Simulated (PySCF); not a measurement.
# Geometry relaxation of C2F2 (charge +1) (part 2 of 2)

C2F2, charge +1, multiplicity 2; BP86/def2-SVP, UKS (PySCF 2.14.0). The atoms were displaced at random from an optimised geometry. The geometry is that of the parent species in another charge or spin state.

Geometry of the input (Å):
```
F  -0.1213  0.1041  1.8304
C  -0.0283  0.0083  0.5712
C  0.0798  -0.0344  -0.5846
F  0.1719  -0.1395  -1.8749
```

**The program's output, continued**
```
Geometry optimization cycle 11
Cartesian coordinates (Angstrom)
 Atom        New coordinates             dX        dY        dZ
   F  -0.104810   0.133448   1.818608    0.000729 -0.002746 -0.003060
   C  -0.086804  -0.100185   0.604635   -0.003837 -0.007909 -0.001428
   C   0.143913   0.082644  -0.636852    0.008873  0.019392 -0.000844
   F   0.149490  -0.177738  -1.844121   -0.005924 -0.008796  0.005329
converged SCF energy = -275.147342202597  <S^2> = 0.75118129  2S+1 = 2.0011809
--------------- SecondOrderUKS_Scanner gradients ---------------
         x                y                z
0 F    -0.0004604084    -0.0010416141    -0.0003242271
1 C     0.0008653332     0.0017611504    -0.0001014957
2 C    -0.0002646012    -0.0010743447    -0.0026946098
3 F    -0.0001423681     0.0003544040     0.0031243063
----------------------------------------------
cycle 11: E = -275.147342203  dE = -7.05353e-05  norm(grad) = 0.00486365
Step   10 : Displace = 1.312e-02/2.114e-02 (rms/max) Trust = 3.000e-01 (=) Grad = 2.432e-03/3.148e-03 (rms/max) E (change) = -275.1473422026 (-7.054e-05) Quality = 1.367
Hessian Eigenvalues: 1.79292e-02 5.00000e-02 5.00000e-02 ... 8.32945e-01 8.79302e-01 1.09402e+00

Geometry optimization cycle 12
Cartesian coordinates (Angstrom)
 Atom        New coordinates             dX        dY        dZ
   F  -0.102175   0.135315   1.815300    0.002635  0.001867 -0.003308
   C  -0.092142  -0.111392   0.604123   -0.005338 -0.011207 -0.000513
   C   0.149650   0.095340  -0.636419    0.005738  0.012696  0.000433
   F   0.146412  -0.181138  -1.840977   -0.003078 -0.003400  0.003145
converged SCF energy = -275.147388019939  <S^2> = 0.75121602  2S+1 = 2.0012156
--------------- SecondOrderUKS_Scanner gradients ---------------
         x                y                z
0 F    -0.0003792484    -0.0009180172    -0.0003935074
1 C     0.0005672278     0.0012235803     0.0000612776
2 C     0.0000610446    -0.0001724558    -0.0016820980
3 F    -0.0002495881    -0.0001327750     0.0020193010
----------------------------------------------
cycle 12: E = -275.14738802  dE = -4.58173e-05  norm(grad) = 0.00315983
Step   11 : Displace = 9.970e-03/1.373e-02 (rms/max) Trust = 3.000e-01 (=) Grad = 1.580e-03/2.039e-03 (rms/max) E (change) = -275.1473880199 (-4.582e-05) Quality = 1.418
Hessian Eigenvalues: 1.67708e-02 5.00000e-02 5.00000e-02 ... 8.18436e-01 8.75412e-01 9.72075e-01

Geometry optimization cycle 13
Cartesian coordinates (Angstrom)
 Atom        New coordinates             dX        dY        dZ
   F  -0.098590   0.140607   1.812821    0.003586  0.005292 -0.002479
   C  -0.097415  -0.122612   0.604871   -0.005273 -0.011220  0.000748
   C   0.151243   0.099034  -0.635283    0.001592  0.003694  0.001135
   F   0.146458  -0.178969  -1.840781    0.000046  0.002168  0.000195
converged SCF energy = -275.147416591048  <S^2> = 0.75123992  2S+1 = 2.0012395
--------------- SecondOrderUKS_Scanner gradients ---------------
         x                y                z
0 F    -0.0001391707    -0.0004009791    -0.0003147860
1 C     0.0001050711     0.0003709364     0.0004671704
2 C     0.0001767196     0.0003841500    -0.0001219009
3 F    -0.0001420989    -0.0003538899    -0.0000282149
----------------------------------------------
cycle 13: E = -275.147416591  dE = -2.85711e-05  norm(grad) = 0.000992981
Step   12 : Displace = 7.444e-03/1.224e-02 (rms/max) Trust = 3.000e-01 (=) Grad = 4.965e-04/6.057e-04 (rms/max) E (change) = -275.1474165910 (-2.857e-05) Quality = 1.242
Hessian Eigenvalues: 1.99532e-02 4.99983e-02 5.00000e-02 ... 8.35724e-01 8.68802e-01 9.96960e-01

Geometry optimization cycle 14
Cartesian coordinates (Angstrom)
 Atom        New coordinates             dX        dY        dZ
   F  -0.097317   0.143367   1.812602    0.001273  0.002760 -0.000219
   C  -0.098605  -0.125400   0.605489   -0.001190 -0.002788  0.000618
   C   0.149783   0.095843  -0.634772   -0.001460 -0.003191  0.000511
   F   0.147809  -0.175765  -1.841842    0.001351  0.003204 -0.001061
converged SCF energy = -275.147421955662  <S^2> = 0.75124017  2S+1 = 2.0012398
--------------- SecondOrderUKS_Scanner gradients ---------------
         x                y                z
0 F    -0.0000213553    -0.0000891153    -0.0001153965
1 C    -0.0000312054     0.0000594688     0.0004315658
2 C     0.0000623227     0.0001826659     0.0001539074
3 F    -0.0000097055    -0.0001530224    -0.0004696329
----------------------------------------------
cycle 14: E = -275.147421956  dE = -5.36461e-06  norm(grad) = 0.000719359
Step   13 : Displace = 3.338e-03/3.591e-03 (rms/max) Trust = 3.000e-01 (=) Grad = 3.597e-04/4.940e-04 (rms/max) E (change) = -275.1474219557 (-5.365e-06) Quality = 1.151
Hessian Eigenvalues: 1.99028e-02 4.99726e-02 5.00000e-02 ... 8.31937e-01 8.69882e-01 1.00846e+00

Geometry optimization cycle 15
Cartesian coordinates (Angstrom)
 Atom        New coordinates             dX        dY        dZ
   F  -0.097102   0.143776   1.812450    0.000215  0.000408 -0.000152
   C  -0.098724  -0.125928   0.605411   -0.000119 -0.000528 -0.000078
   C   0.149454   0.095078  -0.634634   -0.000329 -0.000765  0.000138
   F   0.148042  -0.174880  -1.841779    0.000232  0.000885  0.000063
converged SCF energy = -275.147422232612  <S^2> = 0.75123853  2S+1 = 2.0012381
--------------- SecondOrderUKS_Scanner gradients ---------------
         x                y                z
0 F     0.0000048280    -0.0000039383    -0.0000306478
1 C    -0.0000089410     0.0000034956     0.0000418331
2 C     0.0000000300     0.0000422282     0.0001460484
3 F     0.0000040844    -0.0000417886    -0.0001571707
----------------------------------------------
cycle 15: E = -275.147422233  dE = -2.7695e-07  norm(grad) = 0.000228909
```

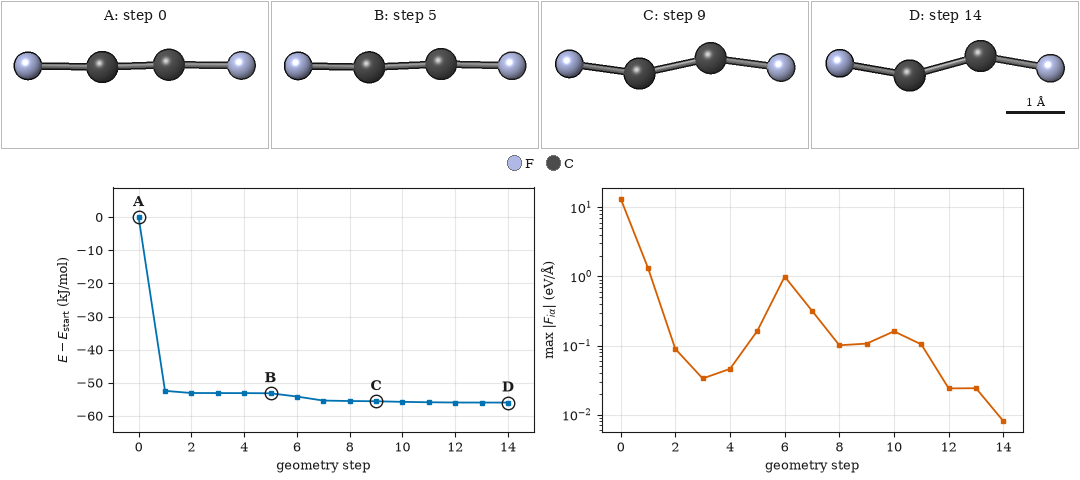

Fig. 1: Frames of the relaxation (ball-and-stick view, seen at a tilt) above the curves, on which the letters mark them (steps are counted from 0).

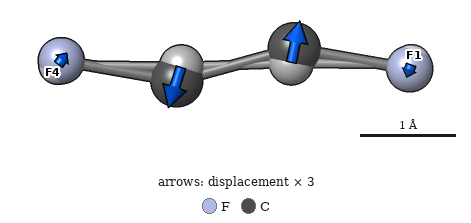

Fig. 2: Start (faint) and end (solid) with the displacements as blue arrows, magnified 3 times (ball-and-stick view, seen at a tilt). The two geometries are laid on each other by the best rigid fit. Over 14 geometry steps the energy falls by 56.0 kJ/mol. Largest force component: 13 eV/Å at the start, 0.0081 eV/Å at the end. The largest moves after the best rigid fit, 0.15 Å, are those of C2 and C3. By element the largest moves are C 0.15 Å, F 0.06 Å. Among the contacts that change: C2–C3 1.162 → 1.284 Å, C3–F4 1.298 → 1.237 Å, F1–C2 1.266 → 1.237 Å. Among the angles that change: F1–C2–C3 177.5° → 154.8°, C2–C3–F4 177.2° → 154.8°. (Atoms are counted from 1 in the order of the input.)

```
Step   14 : Displace = 7.109e-04/8.963e-04 (rms/max) Trust = 3.000e-01 (=) Grad = 1.145e-04/1.627e-04 (rms/max) E (change) = -275.1474222326 (-2.769e-07) Quality = 0.750
Hessian Eigenvalues: 1.99028e-02 4.99726e-02 5.00000e-02 ... 8.31937e-01 8.69882e-01 1.00846e+00
Converged! =D

converged: True
F          -0.09710218        0.14377576        1.81245026
C          -0.09872416       -0.12592833        0.60541101
C           0.14945405        0.09507763       -0.63463418
F           0.14804157       -0.17487985       -1.84177872

WARN: HOMO -0.261696428447015 >= LUMO -0.261696428447016

converged SCF energy = -275.147422232618  <S^2> = 0.75123852  2S+1 = 2.0012381
E(BP86) = -275.147422233
frequencies (1/cm) [ 254.4  258.5  294.5  851.3 1540.2 2197.9]
temperature 298.1500 [K]
pressure 101325.00 [Pa]
Rotational constants [GHz] 666.50743 3.67490 3.65475
Symmetry number 2
Zero-point energy (ZPE) 0.01229 [Eh]   32280.234 [J/mol]
                           tot       elec      trans        rot        vib
Entropy [J/mol/K]       269.475      5.763    160.222     82.570     20.920
Cv [J/mol/K]             49.329      0.000     12.472     12.472     24.385
Cp [J/mol/K]             57.643      0.000     20.786     12.472     24.385
Internal energy [J/mol]                      3718.434   3718.434  36090.751
Internal energy [Eh]   -275.13084  -275.14742
Enthalpy [J/mol]                             6197.391   3718.434  36090.751
Enthalpy [Eh]          -275.12990
Gibbs free energy [J/mol]                  -41572.782 -20899.774  29853.544
Gibbs free energy [Eh] -275.16050
```

**Trajectory as extended XYZ (Å, eV, eV/Å), 15 frames, from step=0 to step=14**
```
4
Properties=species:S:1:pos:R:3:forces:R:3 step=0 energy=-7486.56270
F    -0.1213    0.1041    1.8304    0.1140  -0.1559  -1.7201
C    -0.0283    0.0083    0.5712   -1.0307   0.5946  11.8609
C     0.0798   -0.0344   -0.5846    1.1289  -0.7320 -13.3381
F     0.1719   -0.1395   -1.8749   -0.2122   0.2934   3.1974
4
Properties=species:S:1:pos:R:3:forces:R:3 step=1 energy=-7487.10614
F    -0.1224    0.1047    1.8424    0.0305  -0.0144  -0.3386
C    -0.0307    0.0114    0.6060   -0.0963   0.0273   0.9832
C     0.0826   -0.0395   -0.6321    0.1165  -0.0643  -1.3247
F     0.1725   -0.1381   -1.8740   -0.0507   0.0514   0.6802
4
Properties=species:S:1:pos:R:3:forces:R:3 step=2 energy=-7487.11293
F    -0.1218    0.1052    1.8387    0.0053   0.0139   0.0139
C    -0.0313    0.0104    0.6074   -0.0248  -0.0297   0.0893
C     0.0830   -0.0399   -0.6368    0.0184   0.0287  -0.0351
F     0.1722   -0.1372   -1.8671    0.0011  -0.0129  -0.0681
4
Properties=species:S:1:pos:R:3:forces:R:3 step=3 energy=-7487.11309
F    -0.1216    0.1058    1.8394    0.0058   0.0127   0.0045
C    -0.0319    0.0094    0.6081   -0.0190  -0.0334   0.0209
C     0.0832   -0.0395   -0.6371    0.0172   0.0313  -0.0132
F     0.1723   -0.1372   -1.8682   -0.0040  -0.0106  -0.0122
4
Properties=species:S:1:pos:R:3:forces:R:3 step=4 energy=-7487.11325
F    -0.1212    0.1068    1.8399    0.0064   0.0118  -0.0046
C    -0.0330    0.0072    0.6087   -0.0142  -0.0387  -0.0460
C     0.0839   -0.0382   -0.6374    0.0165   0.0376   0.0208
F     0.1723   -0.1374   -1.8690   -0.0087  -0.0108   0.0297
4
Properties=species:S:1:pos:R:3:forces:R:3 step=5 energy=-7487.11372
F    -0.1199    0.1100    1.8407    0.0083   0.0112  -0.0227
C    -0.0368    0.0000    0.6098   -0.0079  -0.0519  -0.1632
C     0.0867   -0.0330   -0.6379    0.0185   0.0546   0.0776
F     0.1721   -0.1384   -1.8704   -0.0189  -0.0138   0.1084
4
Properties=species:S:1:pos:R:3:forces:R:3 step=6 energy=-7487.12398
F    -0.1017    0.1490    1.8323   -0.0008  -0.0550  -0.2140
C    -0.0860   -0.0968    0.6163    0.0542   0.0183  -0.4193
C     0.1242    0.0400   -0.6349    0.0373  -0.0007  -0.3600
F     0.1658   -0.1538   -1.8714   -0.0909   0.0373   0.9933
4
Properties=species:S:1:pos:R:3:forces:R:3 step=7 energy=-7487.13657
F    -0.1038    0.1419    1.8236    0.0008  -0.0102  -0.0381
C    -0.0835   -0.0932    0.6082   -0.0409  -0.0514   0.1219
C     0.1290    0.0505   -0.6338    0.0726   0.0760  -0.3186
F     0.1604   -0.1609   -1.8558   -0.0326  -0.0145   0.2348
4
Properties=species:S:1:pos:R:3:forces:R:3 step=8 energy=-7487.13795
F    -0.1052    0.1380    1.8223    0.0105   0.0189  -0.0017
C    -0.0825   -0.0914    0.6066   -0.0493  -0.0793   0.0790
C     0.1323    0.0573   -0.6353    0.0537   0.1009  -0.0336
F     0.1575   -0.1656   -1.8513   -0.0150  -0.0406  -0.0437
4
Properties=species:S:1:pos:R:3:forces:R:3 step=9 energy=-7487.13868
F    -0.1055    0.1362    1.8217    0.0156   0.0318   0.0054
C    -0.0830   -0.0923    0.6061   -0.0494  -0.0880   0.0462
C     0.1350    0.0633   -0.6360    0.0419   0.0962   0.0551
F     0.1554   -0.1689   -1.8495   -0.0081  -0.0400  -0.1068
4
Properties=species:S:1:pos:R:3:forces:R:3 step=10 energy=-7487.14060
F    -0.1048    0.1334    1.8186    0.0237   0.0536   0.0167
C    -0.0868   -0.1002    0.6046   -0.0445  -0.0906   0.0052
C     0.1439    0.0826   -0.6369    0.0136   0.0552   0.1386
F     0.1495   -0.1777   -1.8441    0.0073  -0.0182  -0.1607
4
Properties=species:S:1:pos:R:3:forces:R:3 step=11 energy=-7487.14185
F    -0.1022    0.1353    1.8153    0.0195   0.0472   0.0202
C    -0.0921   -0.1114    0.6041   -0.0292  -0.0629  -0.0032
C     0.1497    0.0953   -0.6364   -0.0031   0.0089   0.0865
F     0.1464   -0.1811   -1.8410    0.0128   0.0068  -0.1038
4
Properties=species:S:1:pos:R:3:forces:R:3 step=12 energy=-7487.14263
F    -0.0986    0.1406    1.8128    0.0072   0.0206   0.0162
C    -0.0974   -0.1226    0.6049   -0.0054  -0.0191  -0.0240
C     0.1512    0.0990   -0.6353   -0.0091  -0.0198   0.0063
F     0.1465   -0.1790   -1.8408    0.0073   0.0182   0.0015
4
Properties=species:S:1:pos:R:3:forces:R:3 step=13 energy=-7487.14277
F    -0.0973    0.1434    1.8126    0.0011   0.0046   0.0059
C    -0.0986   -0.1254    0.6055    0.0016  -0.0031  -0.0222
C     0.1498    0.0958   -0.6348   -0.0032  -0.0094  -0.0079
F     0.1478   -0.1758   -1.8418    0.0005   0.0079   0.0241
4
Properties=species:S:1:pos:R:3:forces:R:3 step=14 energy=-7487.14278
F    -0.0971    0.1438    1.8124   -0.0002   0.0002   0.0016
C    -0.0987   -0.1259    0.6054    0.0005  -0.0002  -0.0022
C     0.1495    0.0951   -0.6346    0.0000  -0.0022  -0.0075
F     0.1480   -0.1749   -1.8418   -0.0002   0.0021   0.0081
```

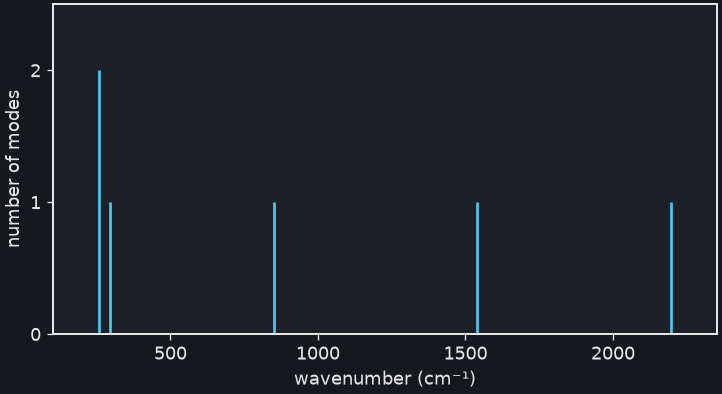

Fig. 3: Harmonic vibrational wavenumbers from the force constants; neighbouring modes closer than 9 cm⁻¹ are counted in one stick. 6 modes from 254 to 2198 cm⁻¹, none imaginary.

**Key numbers**

- outcome: converged
- total energy: −275.147422 hartree
- basis functions: 56
- ⟨S²⟩: 0.751
- zero-point energy: 0.012295 hartree
- wavenumbers, lowest and highest: 254 and 2198 cm⁻¹
- wall time: 4 min
- peak memory: 0.99 GiB

**Notes**

Also noted for this run: dipole of an ion depends on the origin.

Hardware: one thread of Arm Neoverse V1. The host was shared with other jobs.
